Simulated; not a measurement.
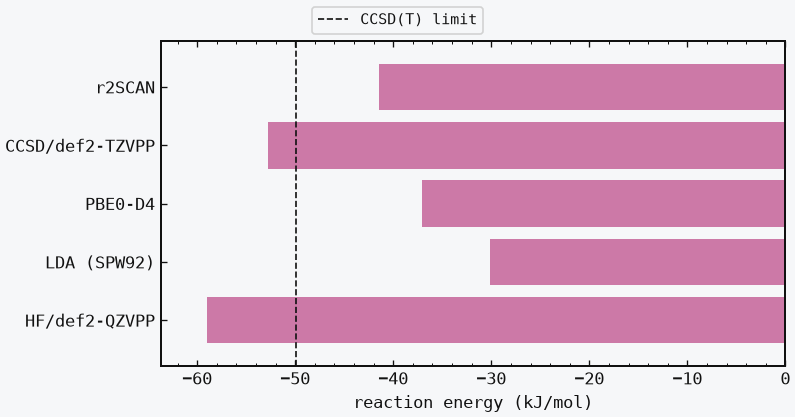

Electronic reaction energy of GaBH₃F ([BH2][GaH][F]) + BNH₄ (BN) → GaBNH₄F (B[NH][GaH][F]) + BH₃ (B) (SMILES in brackets) at several levels (functionals in def2-TZVPP unless a basis is named), isolated molecules at PBE0-D4 triple-zeta geometries, minima by their frequencies, no zero-point or thermal terms. The line is frozen-core CCSD(T) at the basis limit (MP2 extrapolated from triple and quadruple zeta, plus CCSD(T) less MP2 in a smaller set). No dispersion term is added to r2SCAN. The distance of CCSD/def2-TZVPP to the limit includes basis error.

Question: What do zero-point energy and temperature add?

Answer: Zero-point change −8.1 kJ/mol; at 298.15 K and 1 bar the CCSD(T) limit plus thermal terms gives an enthalpy of reaction of −56.7 and a free energy of −51.5 kJ/mol (harmonic PBE0-D4 modes, ideal gas).

Question: Which level comes closest to the line (CCSD(T) limit), and which misses most?

Answer: Closest CCSD/def2-TZVPP (−52.8 kJ/mol), against −49.9 kJ/mol; farthest LDA (SPW92) (−30.1 kJ/mol).

Note: no scalar relativity up to krypton; outer-core shells are correlated without core-valence functions, which makes the correlated values less sure; one conformer of each flexible molecule.
